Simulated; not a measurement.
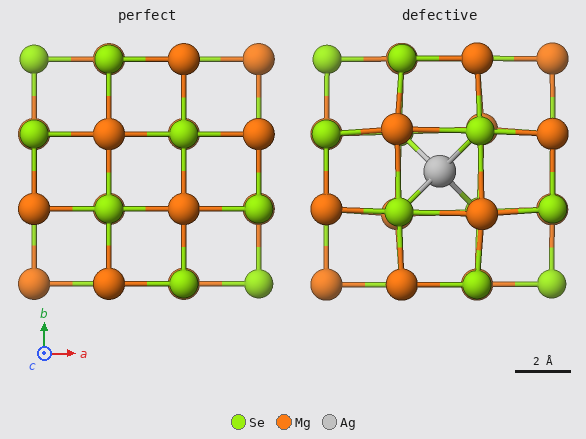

Left: perfect MgSe. Right: the same region with one point defect, after relaxing the atoms in a supercell of 64 sites. A ball-and-stick model of the atoms within 6.0 Å of one point, in a slice 5.0 Å thick across the line of sight, seen along the c axis.

All numbers below come from DFT, PBEsol, PAW, plane waves. Set-up: plane-wave cutoff 420 eV; k-point mesh 1 × 1 × 1; mesh shifted by (0.25, 0.25, 0.25); collinear spin. Fermi-Dirac smearing of 0.01 eV. The axes drawn are those of the host's conventional cell.

What kind of defect was made?

Answer. An extra silver atom is put between the host's atoms (an interstitial).

The charge state of the cell is 0.

What does the relaxation do around it?

Answer. The Ag atom starts with 2 Mg at 1.93 Å, 2 Se at 1.93 Å around its place and ends with 4 Se at 2.54 Å, 4 Mg at 2.67 to 2.70 Å. Of the host's atoms, a magnesium atom moves furthest from its site, by 0.32 Å. The Ag atom itself moves 1.38 Å from where it was put. The cell's net moment is 0.94 μB.

The PBEsol relaxation behind this (65 atoms in its input) took 28 s of wall time on one NVIDIA GB300 GPU, with 8 threads of Arm Neoverse V2. The machine was shared, so the time is rough. The program was a development build.
